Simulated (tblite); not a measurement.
# Geometry relaxation of Si7H12S4Cl2O2F2 (part 1 of 2)

System: Si7H12S4Cl2O2F2.
Method: GFN2-xTB geometry optimisation, gas phase (tblite 0.8.0).

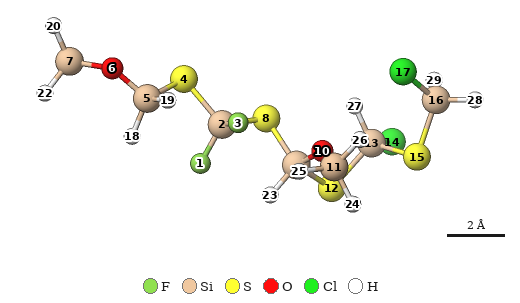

The starting structure (ball-and-stick view, seen at a tilt; atoms are numbered from 1 in the order of the input). Bond lengths as drawn: Cl–Si 2.04 to 2.05 Å, F–Si 1.58 to 1.60 Å, H–Si 1.47 to 1.49 Å, O–Si 1.64 to 1.66 Å and S–Si 2.11 to 2.14 Å.

Input
```
{"job": {"xc": "GFN2-xTB", "basis": "xTB", "kind": "relax"}, "charge": 0, "multiplicity": 1}
F      2.050400    -1.509300    -1.105700
Si     1.548800    -0.466500    -0.000100
F      1.182900     0.921400    -0.664000
S      3.084300    -0.176900     1.435800
Si     4.437100     0.519600    -0.020900
O      5.836800     0.942100     0.726600
Si     7.284400     0.259600     1.147000
S     -0.131900    -1.259200     1.013200
Si    -1.330700    -1.196400    -0.731000
O     -1.997300     0.303000    -0.899300
Si    -2.302400     1.378800    -2.127200
S     -2.872300    -2.653900    -0.565600
Si    -4.021800    -1.684100     0.946700
Cl    -4.964000    -3.139400     2.020700
S     -5.506600    -0.501000    -0.030100
Si    -5.840200     0.734500     1.672500
Cl    -4.370800     2.162200     1.745000
H      4.711000    -0.545600    -1.022600
H      3.877800     1.721200    -0.688300
H      8.100900     1.237600     1.917700
H      7.043700    -0.945400     1.979700
H      8.013500    -0.127700    -0.079000
H     -0.542100    -1.536200    -1.919500
H     -3.176700     0.730600    -3.136300
H     -1.015000     1.759700    -2.761500
H     -2.970600     2.582700    -1.566500
H     -3.193700    -0.895800     1.881200
H     -7.128900     1.443400     1.497300
H     -5.826500    -0.030800     2.927200
```

The first line tells a small driver script what to run in tblite; the rest is the geometry in Å.

Run on 1 CPU thread, shared host.

Launch command:
```bash
OMP_NUM_THREADS=1 python <driver script> task.json out
```

The program's output
```
step      E/eV     max force
  0   -1593.22739    1.623
  1   -1593.40673    0.791
  2   -1593.52077    0.735
  3   -1593.56532    0.552
  4   -1593.63248    0.445
  5   -1593.67558    0.435
  6   -1593.71227    0.362
  7   -1593.73001    0.245
  8   -1593.74194    0.211
  9   -1593.74917    0.147
 10   -1593.75626    0.153
 11   -1593.76583    0.222
 12   -1593.77870    0.298
 13   -1593.79237    0.313
 14   -1593.80267    0.206
 15   -1593.80794    0.116
 16   -1593.81092    0.115
 17   -1593.81413    0.116
 18   -1593.81808    0.154
 19   -1593.82372    0.182
 20   -1593.83132    0.201
 21   -1593.83919    0.170
 22   -1593.84468    0.132
 23   -1593.84816    0.117
 24   -1593.85138    0.135
 25   -1593.85563    0.150
 26   -1593.86061    0.174
 27   -1593.86455    0.137
 28   -1593.86667    0.097
 29   -1593.86805    0.088
 30   -1593.86969    0.093
 31   -1593.87206    0.138
 32   -1593.87544    0.200
 33   -1593.87943    0.203
 34   -1593.88265    0.126
 35   -1593.88457    0.089
 36   -1593.88578    0.059
 37   -1593.88681    0.091
 38   -1593.88813    0.101
 39   -1593.88985    0.095
 40   -1593.89173    0.104
 41   -1593.89338    0.073
 42   -1593.89462    0.078
 43   -1593.89564    0.075
 44   -1593.89673    0.074
 45   -1593.89831    0.087
 46   -1593.89987    0.103
 47   -1593.90144    0.097
 48   -1593.90281    0.087
 49   -1593.90390    0.076
 50   -1593.90511    0.077
 51   -1593.90704    0.124
 52   -1593.90986    0.134
 53   -1593.91275    0.128
 54   -1593.91479    0.101
 55   -1593.91612    0.064
 56   -1593.91726    0.086
 57   -1593.91865    0.098
 58   -1593.92050    0.113
 59   -1593.92290    0.104
 60   -1593.92510    0.092
 61   -1593.92660    0.081
 62   -1593.92803    0.065
 63   -1593.92902    0.060
 64   -1593.93008    0.083
 65   -1593.93134    0.096
 66   -1593.93279    0.096
 67   -1593.93408    0.078
 68   -1593.93512    0.059
 69   -1593.93598    0.061
 70   -1593.93685    0.048
 71   -1593.93757    0.046
 72   -1593.93834    0.061
 73   -1593.93920    0.080
 74   -1593.94020    0.080
 75   -1593.94111    0.057
 76   -1593.94179    0.050
 77   -1593.94227    0.060
 78   -1593.94271    0.060
 79   -1593.94323    0.056
 80   -1593.94394    0.072
 81   -1593.94484    0.083
 82   -1593.94580    0.088
 83   -1593.94662    0.068
 84   -1593.94726    0.056
 85   -1593.94787    0.061
 86   -1593.94891    0.082
 87   -1593.95071    0.115
 88   -1593.95287    0.112
 89   -1593.95506    0.095
 90   -1593.95681    0.073
 91   -1593.95824    0.097
 92   -1593.95982    0.100
 93   -1593.96164    0.110
 94   -1593.96414    0.107
 95   -1593.96665    0.096
 96   -1593.96842    0.107
 97   -1593.96908    0.073
 98   -1593.96992    0.054
 99   -1593.97053    0.053
100   -1593.97143    0.085
101   -1593.97235    0.083
102   -1593.97316    0.076
103   -1593.97371    0.051
104   -1593.97410    0.044
105   -1593.97445    0.037
106   -1593.97445    0.037
107   -1593.97459    0.034
108   -1593.97488    0.030
109   -1593.97503    0.038
110   -1593.97536    0.043
111   -1593.97559    0.044
112   -1593.97581    0.037
113   -1593.97596    0.025
114   -1593.97610    0.031
115   -1593.97626    0.039
116   -1593.97650    0.044
117   -1593.97686    0.047
118   -1593.97724    0.039
119   -1593.97751    0.033
120   -1593.97766    0.029
121   -1593.97779    0.027
122   -1593.97797    0.033
123   -1593.97820    0.034
124   -1593.97848    0.042
125   -1593.97875    0.053
126   -1593.97899    0.045
127   -1593.97918    0.026
128   -1593.97931    0.024
129   -1593.97944    0.030
130   -1593.97963    0.045
131   -1593.97990    0.057
132   -1593.98022    0.055
133   -1593.98048    0.038
134   -1593.98063    0.022
135   -1593.98075    0.034
136   -1593.98090    0.039
137   -1593.98111    0.036
138   -1593.98134    0.042
139   -1593.98155    0.034
140   -1593.98168    0.024
141   -1593.98176    0.025
142   -1593.98185    0.020
143   -1593.98195    0.022
144   -1593.98207    0.027
145   -1593.98219    0.021
146   -1593.98227    0.016
147   -1593.98232    0.013
148   -1593.98236    0.012
149   -1593.98241    0.015
150   -1593.98248    0.019
151   -1593.98256    0.023
152   -1593.98265    0.023
153   -1593.98274    0.021
154   -1593.98283    0.018
155   -1593.98293    0.021
156   -1593.98306    0.027
157   -1593.98322    0.030
158   -1593.98341    0.027
159   -1593.98359    0.026
160   -1593.98373    0.027
161   -1593.98384    0.029
162   -1593.98396    0.029
163   -1593.98413    0.031
164   -1593.98436    0.038
165   -1593.98461    0.035
166   -1593.98482    0.030
167   -1593.98497    0.024
168   -1593.98511    0.023
169   -1593.98526    0.028
170   -1593.98544    0.034
171   -1593.98566    0.032
172   -1593.98589    0.036
173   -1593.98609    0.039
174   -1593.98624    0.027
175   -1593.98635    0.021
176   -1593.98644    0.022
177   -1593.98653    0.028
178   -1593.98665    0.038
179   -1593.98678    0.030
180   -1593.98694    0.022
181   -1593.98701    0.015
182   -1593.98706    0.014
183   -1593.98711    0.015
184   -1593.98719    0.017
185   -1593.98728    0.023
186   -1593.98738    0.022
187   -1593.98747    0.021
188   -1593.98753    0.018
189   -1593.98756    0.013
190   -1593.98760    0.015
191   -1593.98766    0.019
192   -1593.98774    0.027
193   -1593.98783    0.026
194   -1593.98789    0.016
195   -1593.98794    0.011
196   -1593.98799    0.015
197   -1593.98804    0.022
198   -1593.98811    0.026
199   -1593.98819    0.023
200   -1593.98829    0.024
201   -1593.98839    0.021
202   -1593.98847    0.026
203   -1593.98853    0.018
204   -1593.98858    0.019
205   -1593.98864    0.018
206   -1593.98873    0.027
207   -1593.98882    0.030
208   -1593.98889    0.020
209   -1593.98893    0.010
210   -1593.98897    0.013
211   -1593.98901    0.020
212   -1593.98906    0.023
213   -1593.98911    0.019
214   -1593.98917    0.014
215   -1593.98921    0.014
216   -1593.98925    0.013
217   -1593.98927    0.008
218   -1593.98929    0.008
219   -1593.98931    0.009
220   -1593.98934    0.013
221   -1593.98937    0.015
222   -1593.98941    0.014
223   -1593.98945    0.015
224   -1593.98947    0.012
225   -1593.98949    0.011
226   -1593.98951    0.011
227   -1593.98955    0.012
228   -1593.98959    0.019
229   -1593.98964    0.020
230   -1593.98969    0.013
231   -1593.98972    0.010
232   -1593.98974    0.013
233   -1593.98977    0.015
234   -1593.98980    0.015
235   -1593.98983    0.012
236   -1593.98987    0.010
237   -1593.98989    0.009
238   -1593.98991    0.010
239   -1593.98993    0.008
240   -1593.98994    0.011
241   -1593.98997    0.015
242   -1593.98999    0.016
243   -1593.99002    0.011
244   -1593.99004    0.011
245   -1593.99006    0.009
246   -1593.99008    0.013
247   -1593.99010    0.013
248   -1593.99012    0.015
249   -1593.99015    0.017
250   -1593.99017    0.014
251   -1593.99020    0.009
252   -1593.99022    0.009
253   -1593.99024    0.010
254   -1593.99026    0.012
255   -1593.99029    0.013
256   -1593.99032    0.016
257   -1593.99035    0.015
258   -1593.99037    0.014
259   -1593.99039    0.011
260   -1593.99042    0.016
261   -1593.99045    0.018
262   -1593.99048    0.016
263   -1593.99051    0.014
264   -1593.99054    0.013
265   -1593.99057    0.011
266   -1593.99059    0.008
267   -1593.99060    0.006
268   -1593.99060    0.006
269   -1593.99061    0.010
270   -1593.99063    0.013
271   -1593.99064    0.013
272   -1593.99066    0.007
273   -1593.99066    0.005
274   -1593.99067    0.005
275   -1593.99068    0.006
276   -1593.99068    0.008
277   -1593.99069    0.010
278   -1593.99070    0.010
279   -1593.99072    0.007
280   -1593.99073    0.008
281   -1593.99073    0.006
282   -1593.99074    0.004
283   -1593.99074    0.004
284   -1593.99075    0.005
285   -1593.99076    0.007
286   -1593.99076    0.008
287   -1593.99077    0.006
288   -1593.99078    0.006
289   -1593.99078    0.006
290   -1593.99079    0.009
291   -1593.99080    0.011
292   -1593.99081    0.009
293   -1593.99082    0.005
294   -1593.99083    0.006
295   -1593.99084    0.008
296   -1593.99085    0.010
297   -1593.99086    0.009
298   -1593.99087    0.006
299   -1593.99088    0.006
300   -1593.99089    0.007
301   -1593.99090    0.010
302   -1593.99091    0.011
303   -1593.99093    0.010
304   -1593.99094    0.009
305   -1593.99095    0.007
306   -1593.99096    0.007
307   -1593.99098    0.008
308   -1593.99099    0.009
309   -1593.99101    0.011
310   -1593.99102    0.012
311   -1593.99104    0.010
312   -1593.99105    0.010
313   -1593.99107    0.008
314   -1593.99108    0.011
315   -1593.99109    0.014
316   -1593.99111    0.014
317   -1593.99113    0.010
318   -1593.99114    0.009
319   -1593.99115    0.011
320   -1593.99116    0.011
321   -1593.99117    0.008
322   -1593.99118    0.007
323   -1593.99119    0.008
324   -1593.99120    0.009
325   -1593.99121    0.007
326   -1593.99122    0.007
327   -1593.99123    0.006
328   -1593.99124    0.009
329   -1593.99125    0.012
330   -1593.99127    0.012
331   -1593.99128    0.010
332   -1593.99130    0.009
333   -1593.99131    0.008
334   -1593.99133    0.011
335   -1593.99134    0.012
336   -1593.99136    0.011
337   -1593.99139    0.012
338   -1593.99141    0.011
339   -1593.99143    0.008
340   -1593.99145    0.007
341   -1593.99146    0.011
342   -1593.99149    0.016
343   -1593.99153    0.020
344   -1593.99157    0.016
345   -1593.99160    0.010
346   -1593.99162    0.009
347   -1593.99163    0.010
348   -1593.99165    0.013
349   -1593.99168    0.012
350   -1593.99170    0.009
351   -1593.99172    0.010
352   -1593.99174    0.010
353   -1593.99176    0.011
354   -1593.99178    0.008
355   -1593.99179    0.006
356   -1593.99180    0.008
357   -1593.99182    0.012
358   -1593.99184    0.015
359   -1593.99187    0.012
360   -1593.99188    0.008
361   -1593.99189    0.007
362   -1593.99190    0.008
363   -1593.99192    0.013
364   -1593.99194    0.012
365   -1593.99196    0.010
366   -1593.99198    0.008
367   -1593.99199    0.010
368   -1593.99201    0.012
369   -1593.99202    0.009
370   -1593.99204    0.005
371   -1593.99204    0.008
372   -1593.99205    0.007
373   -1593.99206    0.009
374   -1593.99208    0.009
375   -1593.99209    0.006
376   -1593.99210    0.007
377   -1593.99210    0.006
378   -1593.99211    0.007
379   -1593.99212    0.010
380   -1593.99213    0.008
381   -1593.99214    0.005
382   -1593.99215    0.006
383   -1593.99215    0.008
384   -1593.99216    0.008
385   -1593.99216    0.004
386   -1593.99217    0.004
387   -1593.99217    0.005
388   -1593.99218    0.008
389   -1593.99219    0.008
390   -1593.99220    0.006
391   -1593.99220    0.005
392   -1593.99221    0.005
393   -1593.99222    0.007
394   -1593.99222    0.008
395   -1593.99223    0.007
396   -1593.99224    0.006
397   -1593.99224    0.005
398   -1593.99224    0.006
399   -1593.99225    0.006
400   -1593.99226    0.008
401   -1593.99226    0.009
402   -1593.99227    0.007
403   -1593.99228    0.004
404   -1593.99228    0.004
405   -1593.99229    0.005
406   -1593.99229    0.005
407   -1593.99229    0.004
408   -1593.99230    0.004
```

Trajectory as extended XYZ (Å, eV, eV/Å), 7 of the 12 frames kept, from step=0 to step=408
```
29
Properties=species:S:1:pos:R:3:forces:R:3 step=0 energy=-1593.22739
F     2.0504   -1.5093   -1.1057   -0.1990   0.4290  -0.2180
Si    1.5488   -0.4665   -0.0001    0.2590  -0.5840   1.4370
F     1.1829    0.9214   -0.6640   -0.0240   0.1560  -0.6250
S     3.0843   -0.1769    1.4358   -0.5210  -0.2330   0.1570
Si    4.4371    0.5196   -0.0209    1.3180   0.5820  -0.7480
O     5.8368    0.9421    0.7266   -0.4130  -0.5410  -0.3690
Si    7.2844    0.2596    1.1470    0.2460  -0.1240   0.2950
S    -0.1319   -1.2592    1.0132    0.2720   0.1520   0.1250
Si   -1.3307   -1.1964   -0.7310   -0.5570   0.9880  -0.8990
O    -1.9973    0.3030   -0.8993    0.5180  -0.8340  -0.1790
Si   -2.3024    1.3788   -2.1272   -0.1880   0.4060  -0.3760
S    -2.8723   -2.6539   -0.5656    0.1230  -0.0500  -0.1150
Si   -4.0218   -1.6841    0.9467    0.0900  -0.3810   0.6290
Cl   -4.9640   -3.1394    2.0207    0.2520   0.3480  -0.2330
S    -5.5066   -0.5010   -0.0301   -0.0210  -0.0360  -0.1350
Si   -5.8402    0.7345    1.6725   -0.2470   1.1820   0.6200
Cl   -4.3708    2.1622    1.7450   -0.4290  -0.4900  -0.0030
H     4.7110   -0.5456   -1.0226   -0.1150   0.3490   0.4310
H     3.8778    1.7212   -0.6883    0.3500  -0.3460   0.3630
H     8.1009    1.2376    1.9177   -0.5530  -0.1320  -0.3280
H     7.0437   -0.9454    1.9797   -0.0490   0.3510  -0.2510
H     8.0135   -0.1277   -0.0790   -0.2840   0.1360   0.1400
H    -0.5421   -1.5362   -1.9195   -0.3160  -0.0130   0.2870
H    -3.1767    0.7306   -3.1363    0.2590   0.0370   0.3810
H    -1.0150    1.7597   -2.7615   -0.2620  -0.2130   0.2760
H    -2.9706    2.5827   -1.5665    0.2660  -0.5910   0.1230
H    -3.1937   -0.8958    1.8812   -0.2440  -0.2970  -0.3740
H    -7.1289    1.4434    1.4973    0.4480  -0.3560  -0.0870
H    -5.8265   -0.0308    2.9272    0.0200   0.1040  -0.3240
```

The GFN2-xTB geometry optimisation behind this (29 atoms in its input) took 44 s on one thread of Intel Xeon Platinum 8375C. The machine was shared, so the time is rough.
